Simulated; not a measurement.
**H4O3Si···H2S: density, localisation and related maps**

```yaml
atoms:
  - { symbol: Si, position_ang: [-0.2801, -0.4379, -0.5590] }
  - { symbol: S, position_ang: [1.6388, 1.7820, 1.2710] }
  - { symbol: O, position_ang: [-1.0566, -1.3866, -1.6846] }
  - { symbol: O, position_ang: [-1.2684, -0.0622, 0.7535] }
  - { symbol: O, position_ang: [1.0401, -1.2429, 0.0457] }
  - { symbol: H, position_ang: [1.1675, 1.8102, -0.0090] }
  - { symbol: H, position_ang: [0.0839, 0.7931, -1.2382] }
  - { symbol: H, position_ang: [0.3874, 1.4441, 1.6993] }
  - { symbol: H, position_ang: [-1.1430, -2.3237, -1.4340] }
  - { symbol: H, position_ang: [-2.1431, 0.2943, 0.5157] }
  - { symbol: H, position_ang: [1.5735, -0.6703, 0.6398] }
```

Not at a stationary point (largest force 1.0 eV/Å).

The calculation used an electronic-structure code, RKS PBE-D4/def2-SVP.

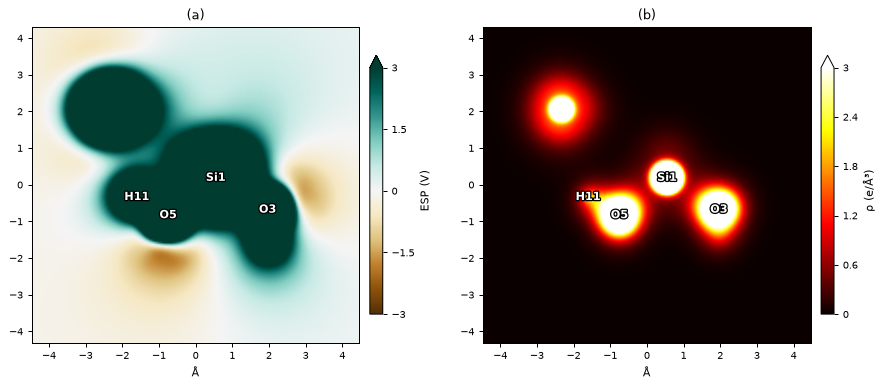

Figure 1. (a) molecular electrostatic potential; (b) total electron density on the plane of atoms Si1, O5 and H11.

> Describe what can be read from this map.

Atoms in the plane: Si, O and H. Si–O (1.66 Å): the density is about 1.1 e/Å³ at the midpoint. O–H (0.98 Å): the density is about 3.5 e/Å³ at the midpoint. Outside the dense part of the complex the potential is most negative (−1.9 V) near O5.

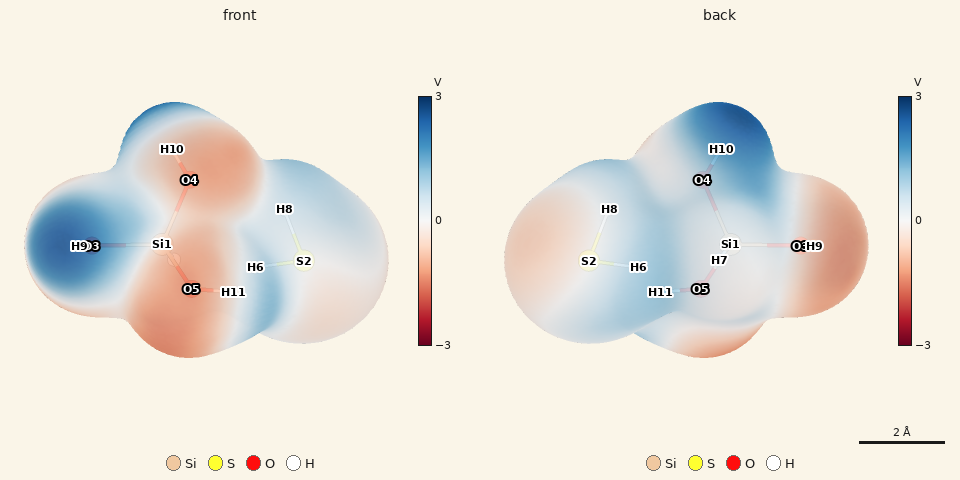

Figure 2. The electrostatic potential painted on the density surface at 0.002 e/bohr³, seen from the front and from behind; the colour scale runs from red (negative) to blue (positive).

> Describe the electrostatic potential map.

The most negative region (about −1.4 V) lies over O5, the most positive (about +2.5 V) over H10. O5 is a likely acceptor of a hydrogen bond.

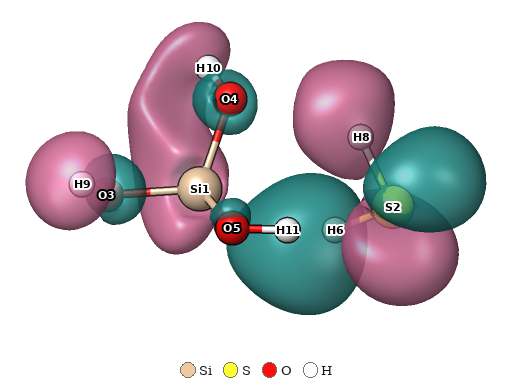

Figure 3. The LUMO at ±0.08 Å⁻³ᐟ² (teal and pink are the two phases), seen at a tilt.

> Describe this orbital and give its energy.

Its weight (Hirshfeld) is mainly on S2 (about 40 %), H6 (about 15 %), Si1 (about 10 %) and H8 (about 10 %). Its energy is −0.40 eV.

Cost: the PBE-D4/def2-SVP relaxation behind this (11 atoms in its input) took 55 s of wall time on 2 threads of Intel Xeon Platinum 8259CL (Skylake/Cascade Lake), with a peak memory of 0.17 GiB. Command: `dft run input.yaml --threads 2 --pin off --max-ram 3072MiB --backend cpu --events-out ev --progress --plain --runs-dir out`. The host was shared with other jobs. The program was a development build.
